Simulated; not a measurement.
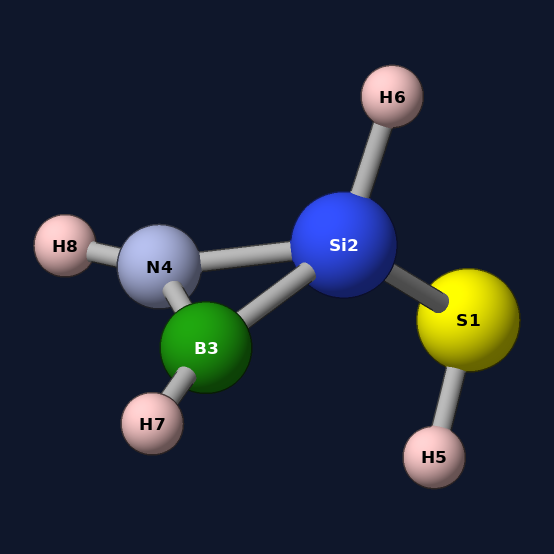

The questions are on Mulliken charges. The computed structure is the end point of a PBE0-D4/def2-TZVP optimisation. No frequency run is at hand to confirm it as a minimum. Properties computed with RKS PBE0-D4/def2-TZVP.

> Which atom carries the highest charge (most positive or least negative)?

H8 (0.22 e).

> And the lowest?

N4 (−0.32 e).

Give the Mulliken charges atom by atom.

```json
{"atom": "S1", "value (e)": "−0.31"}
{"atom": "Si2", "value (e)": "0.20"}
{"atom": "B3", "value (e)": "0.00"}
{"atom": "N4", "value (e)": "−0.32"}
{"atom": "H5", "value (e)": "0.17"}
{"atom": "H6", "value (e)": "−0.01"}
{"atom": "H7", "value (e)": "0.05"}
{"atom": "H8", "value (e)": "0.22"}
```

Mulliken values depend strongly on the basis set and can even reverse the polarity of a bond.

Time and hardware: the PBE0-D4/def2-TZVP run behind this (8 atoms in its input) took 46 s of wall time on 2 threads of Arm Neoverse V1. The host was shared with other jobs. The program was a development build.
